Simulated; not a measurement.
**Molecular dynamics, with input and output: CH₃N₂ (part 1 of 2)**

System: CH₃N₂, multiplicity 2, SMILES [NH]C=N.
Method: UKS B3LYP-D4/def2-SVP.

It belongs to a series of runs on one base structure; here: dynamics from the start. Figures and captions count atoms from 1; the log counts them from 0 in places.

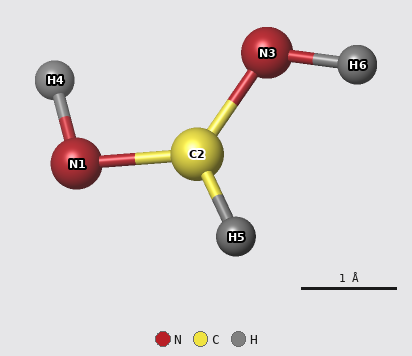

**Figure 1.** The structure as given in the input (ball-and-stick view, seen at a tilt; atoms are numbered from 1 in the order of the input).

The input:
```yaml
crystal:
  periodic: [false, false, false]
  atoms:
    - { symbol: "N", position_ang: [-0.746754, -0.220262, -1.116533] }
    - { symbol: C, position_ang: [0.218304, 0.057487, -0.248554] }
    - { symbol: "N", position_ang: [0.024035, 0.019374, 1.061167] }
    - { symbol: H, position_ang: [-1.588017, -0.446679, -0.560939] }
    - { symbol: H, position_ang: [1.19796, 0.323671, -0.686307] }
    - { symbol: H, position_ang: [0.894471, 0.266409, 1.551145] }
magnetization:
  spin_polarized: true
  initial_magnetization: 1
basis:
  gaussian: { orbitals: def2-SVP }
hamiltonian:
  xc: b3lyp
  dispersion: d4
md:
  timestep: 0.5
  n_steps: 100
  ensemble: nve
  temperature: 300.0
  initial_velocities: maxwell_boltzmann
  seed: 883042
```

Launched with:
```bash
dft run input.yaml --threads 1 --pin off --max-ram 2048MiB --backend cpu --events-out ev --progress --plain --runs-dir out
```

Log:
```
Engine: dft, x86_64-unknown-linux-gnu
Functional definition: B3LYP
  parameter a0 = 0.2
  parameter ax = 0.72
  parameter ac = 0.81
  exchange = (1 - a0 - ax)*slater_x + ax*b88_x + a0*exact_x
  correlation = (1 - ac)*vwn_rpa_c + ac*lyp_c
655 factors; integrals over basis functions are off by at most 3.3e-4 eV
mean field evaluation 1: about -4056.7833 eV, gradient 2.9e1 eV
mean field evaluation 2: about -4055.6845 eV, gradient 3.4e1 eV
mean field evaluation 4: about -4060.6266 eV, gradient 1.5e0 eV
mean field evaluation 8: about -4060.6689 eV, gradient 9.1e-2 eV
mean field evaluation 16: about -4060.6690 eV, gradient 5.5e-5 eV
mean field -4060.66895246 eV, -149.2268315828 hartree, gradient 5.5e-5 eV, S^2 0.785434; 0 other end points of the search recorded, 0 dependent functions left out
the calculation of the forces begins
reference -4060.66913519 eV, -149.2268382978 hartree; 12, 11 occupied and 45, 46 virtual orbitals, 655 factors
md step     0: t =     0.00 fs  T =   300.0 K  F+E_penalty+E_count = -4060.77558067 eV  E_kin = 0.155112 eV  conserved = -4060.62046867 eV  (30 SCF iters)
these checks for a lower state are left out or cut short: starts, cluster_reference, orbital_swaps, neighbouring_geometries, increment
655 factors; integrals over basis functions are off by at most 3.4e-4 eV
mean field -4060.66101653 eV, -149.2265399425 hartree, gradient 1.9e-5 eV, S^2 0.785562; 0 other end points of the search recorded, 0 dependent functions left out
the calculation of the forces begins
reference -4060.66119892 eV, -149.2265466452 hartree; 12, 11 occupied and 45, 46 virtual orbitals, 655 factors
md step     1: t =     0.50 fs  T =   284.8 K  F+E_penalty+E_count = -4060.76764209 eV  E_kin = 0.147248 eV  conserved = -4060.62039381 eV  (37 SCF iters)
[... from here on the SCF iterations and repeated set-up lines of each step are left out, up to the last step ...]
md step     2: t =     1.00 fs  T =   243.3 K  F+E_penalty+E_count = -4060.74578367 eV  E_kin = 0.125821 eV  conserved = -4060.61996228 eV  (37 SCF iters)
md step     3: t =     1.50 fs  T =   189.1 K  F+E_penalty+E_count = -4060.71707333 eV  E_kin = 0.097770 eV  conserved = -4060.61930294 eV  (38 SCF iters)
md step     4: t =     2.00 fs  T =   141.5 K  F+E_penalty+E_count = -4060.69188642 eV  E_kin = 0.073178 eV  conserved = -4060.61870830 eV  (34 SCF iters)
md step     5: t =     2.50 fs  T =   117.8 K  F+E_penalty+E_count = -4060.67941844 eV  E_kin = 0.060931 eV  conserved = -4060.61848751 eV  (32 SCF iters)
md step     6: t =     3.00 fs  T =   124.4 K  F+E_penalty+E_count = -4060.68307077 eV  E_kin = 0.064317 eV  conserved = -4060.61875415 eV  (32 SCF iters)
md step     7: t =     3.50 fs  T =   153.6 K  F+E_penalty+E_count = -4060.69876900 eV  E_kin = 0.079429 eV  conserved = -4060.61934042 eV  (33 SCF iters)
md step     8: t =     4.00 fs  T =   188.6 K  F+E_penalty+E_count = -4060.71743168 eV  E_kin = 0.097506 eV  conserved = -4060.61992615 eV  (37 SCF iters)
md step     9: t =     4.50 fs  T =   211.8 K  F+E_penalty+E_count = -4060.72975941 eV  E_kin = 0.109506 eV  conserved = -4060.62025310 eV  (37 SCF iters)
md step    10: t =     5.00 fs  T =   212.8 K  F+E_penalty+E_count = -4060.73024220 eV  E_kin = 0.110003 eV  conserved = -4060.62023953 eV  (37 SCF iters)
md step    11: t =     5.50 fs  T =   190.8 K  F+E_penalty+E_count = -4060.71858737 eV  E_kin = 0.098629 eV  conserved = -4060.61995789 eV  (37 SCF iters)
md step    12: t =     6.00 fs  T =   153.2 K  F+E_penalty+E_count = -4060.69877296 eV  E_kin = 0.079224 eV  conserved = -4060.61954876 eV  (37 SCF iters)
md step    13: t =     6.50 fs  T =   111.8 K  F+E_penalty+E_count = -4060.67694285 eV  E_kin = 0.057793 eV  conserved = -4060.61914960 eV  (32 SCF iters)
md step    14: t =     7.00 fs  T =    78.1 K  F+E_penalty+E_count = -4060.65924681 eV  E_kin = 0.040387 eV  conserved = -4060.61886015 eV  (30 SCF iters)
md step    15: t =     7.50 fs  T =    60.9 K  F+E_penalty+E_count = -4060.65021401 eV  E_kin = 0.031480 eV  conserved = -4060.61873436 eV  (33 SCF iters)
md step    16: t =     8.00 fs  T =    63.9 K  F+E_penalty+E_count = -4060.65183917 eV  E_kin = 0.033055 eV  conserved = -4060.61878382 eV  (32 SCF iters)
md step    17: t =     8.50 fs  T =    85.8 K  F+E_penalty+E_count = -4060.66335853 eV  E_kin = 0.044373 eV  conserved = -4060.61898512 eV  (32 SCF iters)
md step    18: t =     9.00 fs  T =   120.5 K  F+E_penalty+E_count = -4060.68161091 eV  E_kin = 0.062323 eV  conserved = -4060.61928834 eV  (32 SCF iters)
md step    19: t =     9.50 fs  T =   159.0 K  F+E_penalty+E_count = -4060.70184467 eV  E_kin = 0.082218 eV  conserved = -4060.61962650 eV  (32 SCF iters)
md step    20: t =    10.00 fs  T =   191.3 K  F+E_penalty+E_count = -4060.71881211 eV  E_kin = 0.098887 eV  conserved = -4060.61992479 eV  (38 SCF iters)
md step    21: t =    10.50 fs  T =   208.6 K  F+E_penalty+E_count = -4060.72798599 eV  E_kin = 0.107876 eV  conserved = -4060.62011004 eV  (38 SCF iters)
md step    22: t =    11.00 fs  T =   206.2 K  F+E_penalty+E_count = -4060.72672592 eV  E_kin = 0.106604 eV  conserved = -4060.62012229 eV  (39 SCF iters)
md step    23: t =    11.50 fs  T =   184.2 K  F+E_penalty+E_count = -4060.71519071 eV  E_kin = 0.095259 eV  conserved = -4060.61993188 eV  (37 SCF iters)
md step    24: t =    12.00 fs  T =   149.2 K  F+E_penalty+E_count = -4060.69670682 eV  E_kin = 0.077137 eV  conserved = -4060.61956953 eV  (37 SCF iters)
md step    25: t =    12.50 fs  T =   112.2 K  F+E_penalty+E_count = -4060.67717011 eV  E_kin = 0.058019 eV  conserved = -4060.61915129 eV  (31 SCF iters)
md step    26: t =    13.00 fs  T =    85.7 K  F+E_penalty+E_count = -4060.66316297 eV  E_kin = 0.044302 eV  conserved = -4060.61886112 eV  (32 SCF iters)
md step    27: t =    13.50 fs  T =    77.9 K  F+E_penalty+E_count = -4060.65914795 eV  E_kin = 0.040292 eV  conserved = -4060.61885571 eV  (31 SCF iters)
md step    28: t =    14.00 fs  T =    89.0 K  F+E_penalty+E_count = -4060.66516780 eV  E_kin = 0.046023 eV  conserved = -4060.61914490 eV  (32 SCF iters)
md step    29: t =    14.50 fs  T =   110.6 K  F+E_penalty+E_count = -4060.67674529 eV  E_kin = 0.057179 eV  conserved = -4060.61956639 eV  (31 SCF iters)
md step    30: t =    15.00 fs  T =   130.4 K  F+E_penalty+E_count = -4060.68730670 eV  E_kin = 0.067410 eV  conserved = -4060.61989624 eV  (38 SCF iters)
md step    31: t =    15.50 fs  T =   138.4 K  F+E_penalty+E_count = -4060.69154406 eV  E_kin = 0.071552 eV  conserved = -4060.61999226 eV  (37 SCF iters)
md step    32: t =    16.00 fs  T =   131.1 K  F+E_penalty+E_count = -4060.68762700 eV  E_kin = 0.067774 eV  conserved = -4060.61985325 eV  (39 SCF iters)
md step    33: t =    16.50 fs  T =   111.7 K  F+E_penalty+E_count = -4060.67733758 eV  E_kin = 0.057759 eV  conserved = -4060.61957876 eV  (32 SCF iters)
md step    34: t =    17.00 fs  T =    87.7 K  F+E_penalty+E_count = -4060.66464394 eV  E_kin = 0.045351 eV  conserved = -4060.61929292 eV  (31 SCF iters)
md step    35: t =    17.50 fs  T =    67.2 K  F+E_penalty+E_count = -4060.65382426 eV  E_kin = 0.034737 eV  conserved = -4060.61908721 eV  (32 SCF iters)
md step    36: t =    18.00 fs  T =    56.1 K  F+E_penalty+E_count = -4060.64802893 eV  E_kin = 0.029030 eV  conserved = -4060.61899926 eV  (32 SCF iters)
md step    37: t =    18.50 fs  T =    57.3 K  F+E_penalty+E_count = -4060.64865127 eV  E_kin = 0.029633 eV  conserved = -4060.61901798 eV  (31 SCF iters)
md step    38: t =    19.00 fs  T =    70.3 K  F+E_penalty+E_count = -4060.65544943 eV  E_kin = 0.036345 eV  conserved = -4060.61910453 eV  (32 SCF iters)
md step    39: t =    19.50 fs  T =    92.6 K  F+E_penalty+E_count = -4060.66711489 eV  E_kin = 0.047897 eV  conserved = -4060.61921752 eV  (30 SCF iters)
md step    40: t =    20.00 fs  T =   121.0 K  F+E_penalty+E_count = -4060.68190291 eV  E_kin = 0.062569 eV  conserved = -4060.61933385 eV  (30 SCF iters)
md step    41: t =    20.50 fs  T =   151.9 K  F+E_penalty+E_count = -4060.69799767 eV  E_kin = 0.078540 eV  conserved = -4060.61945717 eV  (31 SCF iters)
md step    42: t =    21.00 fs  T =   181.6 K  F+E_penalty+E_count = -4060.71348579 eV  E_kin = 0.093881 eV  conserved = -4060.61960524 eV  (31 SCF iters)
md step    43: t =    21.50 fs  T =   205.7 K  F+E_penalty+E_count = -4060.72614094 eV  E_kin = 0.106366 eV  conserved = -4060.61977502 eV  (31 SCF iters)
md step    44: t =    22.00 fs  T =   219.7 K  F+E_penalty+E_count = -4060.73351738 eV  E_kin = 0.113604 eV  conserved = -4060.61991364 eV  (37 SCF iters)
md step    45: t =    22.50 fs  T =   220.2 K  F+E_penalty+E_count = -4060.73376115 eV  E_kin = 0.113832 eV  conserved = -4060.61992939 eV  (37 SCF iters)
md step    46: t =    23.00 fs  T =   207.3 K  F+E_penalty+E_count = -4060.72693027 eV  E_kin = 0.107171 eV  conserved = -4060.61975945 eV  (37 SCF iters)
md step    47: t =    23.50 fs  T =   186.4 K  F+E_penalty+E_count = -4060.71583132 eV  E_kin = 0.096384 eV  conserved = -4060.61944778 eV  (37 SCF iters)
md step    48: t =    24.00 fs  T =   166.6 K  F+E_penalty+E_count = -4060.70528480 eV  E_kin = 0.086134 eV  conserved = -4060.61915079 eV  (32 SCF iters)
md step    49: t =    24.50 fs  T =   156.2 K  F+E_penalty+E_count = -4060.69979722 eV  E_kin = 0.080762 eV  conserved = -4060.61903562 eV  (33 SCF iters)
md step    50: t =    25.00 fs  T =   158.5 K  F+E_penalty+E_count = -4060.70111132 eV  E_kin = 0.081959 eV  conserved = -4060.61915240 eV  (32 SCF iters)
md step    51: t =    25.50 fs  T =   170.3 K  F+E_penalty+E_count = -4060.70745458 eV  E_kin = 0.088052 eV  conserved = -4060.61940284 eV  (32 SCF iters)
md step    52: t =    26.00 fs  T =   184.3 K  F+E_penalty+E_count = -4060.71494277 eV  E_kin = 0.095311 eV  conserved = -4060.61963191 eV  (32 SCF iters)
md step    53: t =    26.50 fs  T =   193.7 K  F+E_penalty+E_count = -4060.71987439 eV  E_kin = 0.100135 eV  conserved = -4060.61973929 eV  (32 SCF iters)
md step    54: t =    27.00 fs  T =   194.5 K  F+E_penalty+E_count = -4060.72029611 eV  E_kin = 0.100578 eV  conserved = -4060.61971816 eV  (31 SCF iters)
md step    55: t =    27.50 fs  T =   186.8 K  F+E_penalty+E_count = -4060.71621338 eV  E_kin = 0.096593 eV  conserved = -4060.61961990 eV  (33 SCF iters)
md step    56: t =    28.00 fs  T =   172.9 K  F+E_penalty+E_count = -4060.70890805 eV  E_kin = 0.089410 eV  conserved = -4060.61949818 eV  (32 SCF iters)
md step    57: t =    28.50 fs  T =   156.2 K  F+E_penalty+E_count = -4060.70015873 eV  E_kin = 0.080781 eV  conserved = -4060.61937811 eV  (32 SCF iters)
md step    58: t =    29.00 fs  T =   140.4 K  F+E_penalty+E_count = -4060.69183817 eV  E_kin = 0.072580 eV  conserved = -4060.61925822 eV  (32 SCF iters)
md step    59: t =    29.50 fs  T =   129.1 K  F+E_penalty+E_count = -4060.68588053 eV  E_kin = 0.066747 eV  conserved = -4060.61913355 eV  (33 SCF iters)
md step    60: t =    30.00 fs  T =   126.2 K  F+E_penalty+E_count = -4060.68428965 eV  E_kin = 0.065268 eV  conserved = -4060.61902163 eV  (31 SCF iters)
md step    61: t =    30.50 fs  T =   135.1 K  F+E_penalty+E_count = -4060.68881487 eV  E_kin = 0.069842 eV  conserved = -4060.61897288 eV  (30 SCF iters)
md step    62: t =    31.00 fs  T =   156.9 K  F+E_penalty+E_count = -4060.70016333 eV  E_kin = 0.081112 eV  conserved = -4060.61905098 eV  (30 SCF iters)
md step    63: t =    31.50 fs  T =   189.1 K  F+E_penalty+E_count = -4060.71705816 eV  E_kin = 0.097770 eV  conserved = -4060.61928821 eV  (32 SCF iters)
md step    64: t =    32.00 fs  T =   224.7 K  F+E_penalty+E_count = -4060.73580943 eV  E_kin = 0.116166 eV  conserved = -4060.61964332 eV  (32 SCF iters)
md step    65: t =    32.50 fs  T =   253.4 K  F+E_penalty+E_count = -4060.75100278 eV  E_kin = 0.131006 eV  conserved = -4060.61999697 eV  (36 SCF iters)
md step    66: t =    33.00 fs  T =   265.3 K  F+E_penalty+E_count = -4060.75734994 eV  E_kin = 0.137154 eV  conserved = -4060.62019565 eV  (38 SCF iters)
md step    67: t =    33.50 fs  T =   255.1 K  F+E_penalty+E_count = -4060.75201634 eV  E_kin = 0.131889 eV  conserved = -4060.62012694 eV  (38 SCF iters)
md step    68: t =    34.00 fs  T =   225.3 K  F+E_penalty+E_count = -4060.73628174 eV  E_kin = 0.116492 eV  conserved = -4060.61979003 eV  (37 SCF iters)
md step    69: t =    34.50 fs  T =   186.0 K  F+E_penalty+E_count = -4060.71547682 eV  E_kin = 0.096155 eV  conserved = -4060.61932212 eV  (39 SCF iters)
md step    70: t =    35.00 fs  T =   150.7 K  F+E_penalty+E_count = -4060.69685985 eV  E_kin = 0.077919 eV  conserved = -4060.61894125 eV  (32 SCF iters)
md step    71: t =    35.50 fs  T =   130.5 K  F+E_penalty+E_count = -4060.68631903 eV  E_kin = 0.067496 eV  conserved = -4060.61882273 eV  (31 SCF iters)
md step    72: t =    36.00 fs  T =   129.1 K  F+E_penalty+E_count = -4060.68573155 eV  E_kin = 0.066738 eV  conserved = -4060.61899352 eV  (33 SCF iters)
md step    73: t =    36.50 fs  T =   141.5 K  F+E_penalty+E_count = -4060.69250995 eV  E_kin = 0.073175 eV  conserved = -4060.61933458 eV  (32 SCF iters)
md step    74: t =    37.00 fs  T =   157.9 K  F+E_penalty+E_count = -4060.70133540 eV  E_kin = 0.081658 eV  conserved = -4060.61967705 eV  (32 SCF iters)
md step    75: t =    37.50 fs  T =   167.9 K  F+E_penalty+E_count = -4060.70671442 eV  E_kin = 0.086816 eV  conserved = -4060.61989805 eV  (39 SCF iters)
md step    76: t =    38.00 fs  T =   164.4 K  F+E_penalty+E_count = -4060.70494227 eV  E_kin = 0.084992 eV  conserved = -4060.61995067 eV  (32 SCF iters)
md step    77: t =    38.50 fs  T =   145.3 K  F+E_penalty+E_count = -4060.69495672 eV  E_kin = 0.075116 eV  conserved = -4060.61984036 eV  (37 SCF iters)
md step    78: t =    39.00 fs  T =   113.6 K  F+E_penalty+E_count = -4060.67833897 eV  E_kin = 0.058740 eV  conserved = -4060.61959894 eV  (32 SCF iters)
md step    79: t =    39.50 fs  T =    76.5 K  F+E_penalty+E_count = -4060.65883020 eV  E_kin = 0.039553 eV  conserved = -4060.61927734 eV  (33 SCF iters)
md step    80: t =    40.00 fs  T =    43.6 K  F+E_penalty+E_count = -4060.64148016 eV  E_kin = 0.022526 eV  conserved = -4060.61895380 eV  (33 SCF iters)
md step    81: t =    40.50 fs  T =    24.5 K  F+E_penalty+E_count = -4060.63136940 eV  E_kin = 0.012642 eV  conserved = -4060.61872701 eV  (31 SCF iters)
md step    82: t =    41.00 fs  T =    25.8 K  F+E_penalty+E_count = -4060.63203650 eV  E_kin = 0.013351 eV  conserved = -4060.61868563 eV  (32 SCF iters)
md step    83: t =    41.50 fs  T =    48.8 K  F+E_penalty+E_count = -4060.64410592 eV  E_kin = 0.025242 eV  conserved = -4060.61886363 eV  (33 SCF iters)
md step    84: t =    42.00 fs  T =    88.1 K  F+E_penalty+E_count = -4060.66478056 eV  E_kin = 0.045564 eV  conserved = -4060.61921686 eV  (30 SCF iters)
md step    85: t =    42.50 fs  T =   133.3 K  F+E_penalty+E_count = -4060.68854232 eV  E_kin = 0.068903 eV  conserved = -4060.61963912 eV  (31 SCF iters)
md step    86: t =    43.00 fs  T =   171.8 K  F+E_penalty+E_count = -4060.70882293 eV  E_kin = 0.088821 eV  conserved = -4060.62000170 eV  (36 SCF iters)
md step    87: t =    43.50 fs  T =   193.1 K  F+E_penalty+E_count = -4060.72004130 eV  E_kin = 0.099851 eV  conserved = -4060.62019013 eV  (37 SCF iters)
md step    88: t =    44.00 fs  T =   192.0 K  F+E_penalty+E_count = -4060.71941473 eV  E_kin = 0.099285 eV  conserved = -4060.62012997 eV  (38 SCF iters)
md step    89: t =    44.50 fs  T =   170.7 K  F+E_penalty+E_count = -4060.70808207 eV  E_kin = 0.088264 eV  conserved = -4060.61981856 eV  (36 SCF iters)
md step    90: t =    45.00 fs  T =   138.7 K  F+E_penalty+E_count = -4060.69106513 eV  E_kin = 0.071713 eV  conserved = -4060.61935233 eV  (31 SCF iters)
md step    91: t =    45.50 fs  T =   109.8 K  F+E_penalty+E_count = -4060.67568796 eV  E_kin = 0.056768 eV  conserved = -4060.61892016 eV  (31 SCF iters)
md step    92: t =    46.00 fs  T =    96.6 K  F+E_penalty+E_count = -4060.66864825 eV  E_kin = 0.049923 eV  conserved = -4060.61872509 eV  (29 SCF iters)
md step    93: t =    46.50 fs  T =   104.6 K  F+E_penalty+E_count = -4060.67295060 eV  E_kin = 0.054085 eV  conserved = -4060.61886536 eV  (31 SCF iters)
md step    94: t =    47.00 fs  T =   129.9 K  F+E_penalty+E_count = -4060.68644180 eV  E_kin = 0.067174 eV  conserved = -4060.61926776 eV  (31 SCF iters)
md step    95: t =    47.50 fs  T =   160.8 K  F+E_penalty+E_count = -4060.70289751 eV  E_kin = 0.083160 eV  conserved = -4060.61973733 eV  (31 SCF iters)
md step    96: t =    48.00 fs  T =   183.5 K  F+E_penalty+E_count = -4060.71496786 eV  E_kin = 0.094896 eV  conserved = -4060.62007189 eV  (33 SCF iters)
md step    97: t =    48.50 fs  T =   187.9 K  F+E_penalty+E_count = -4060.71729293 eV  E_kin = 0.097139 eV  conserved = -4060.62015374 eV  (37 SCF iters)
md step    98: t =    49.00 fs  T =   171.0 K  F+E_penalty+E_count = -4060.70839425 eV  E_kin = 0.088421 eV  conserved = -4060.61997348 eV  (37 SCF iters)
md step    99: t =    49.50 fs  T =   137.9 K  F+E_penalty+E_count = -4060.69090082 eV  E_kin = 0.071292 eV  conserved = -4060.61960910 eV  (36 SCF iters)
these checks for a lower state are left out or cut short: starts, cluster_reference, orbital_swaps, neighbouring_geometries, increment
655 factors; integrals over basis functions are off by at most 3.4e-4 eV
mean field -4060.56334483 eV, -149.2229505737 hartree, gradient 9.7e-6 eV, S^2 0.784419; 0 other end points of the search recorded, 0 dependent functions left out
the calculation of the forces begins
reference -4060.56352582 eV, -149.2229572251 hartree; 12, 11 occupied and 45, 46 virtual orbitals, 655 factors
655 factors; integrals over basis functions are off by at most 3.4e-4 eV
mean field evaluation 768: about -4060.5633 eV, gradient 6.5e-4 eV
mean field -4060.56334483 eV, -149.2229505737 hartree, gradient 9.7e-6 eV, S^2 0.784419; 1 other end points of the search recorded, 0 dependent functions left out
the calculation of the forces begins
reference -4060.56352582 eV, -149.2229572251 hartree; 12, 11 occupied and 45, 46 virtual orbitals, 655 factors
md step   100: t =    50.00 fs  T =    99.0 K  F+E_penalty+E_count = -4060.67037481 eV  E_kin = 0.051185 eV  conserved = -4060.61919000 eV  (34 SCF iters)
```

Time and hardware: the B3LYP-D4/def2-SVP dynamics run behind this (6 atoms in its input) took 7.3 min of wall time on one thread of AMD EPYC (Zen 3), with a peak memory of 0.13 GiB. The host was shared, and the program was a development build.
